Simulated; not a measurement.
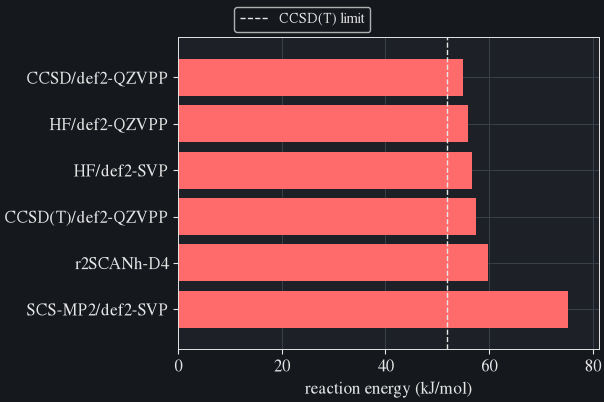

Electronic reaction energy of GaHSeF₂ ([F][Ga]([F])[SeH]) + H₂ ([H][H]) → GaH₂SeF ([F][GaH][SeH]) + HF (F) (SMILES in brackets) at several levels (functionals in def2-TZVPP unless a basis is named), isolated molecules at PBE0-D4 triple-zeta geometries, minima by their frequencies, no zero-point or thermal terms. The line is frozen-core CCSD(T) at the basis limit (MP2 extrapolated from triple and quadruple zeta, plus CCSD(T) less MP2 in a smaller set). The distance of CCSD/def2-QZVPP, HF/def2-SVP, CCSD(T)/def2-QZVPP and SCS-MP2/def2-SVP to the limit includes basis error. The limit lies 5.2 kJ/mol from CCSD(T)/def2-TZVPP, so the line itself is uncertain by a part of that.

**What do zero-point energy and temperature add?**

Zero-point change 10.6 kJ/mol; at 298.15 K and 1 bar the CCSD(T) limit plus thermal terms gives an enthalpy of reaction of 60.0 and a free energy of 54.6 kJ/mol (harmonic PBE0-D4 modes, ideal gas).

**Which level comes closest to the line (CCSD(T) limit), and which misses most?**

Closest CCSD/def2-QZVPP (54.9 kJ/mol), against 51.9 kJ/mol; farthest SCS-MP2/def2-SVP (75.2 kJ/mol).

Note: no scalar relativity up to krypton; outer-core shells are correlated without core-valence functions, which makes the correlated values less sure.
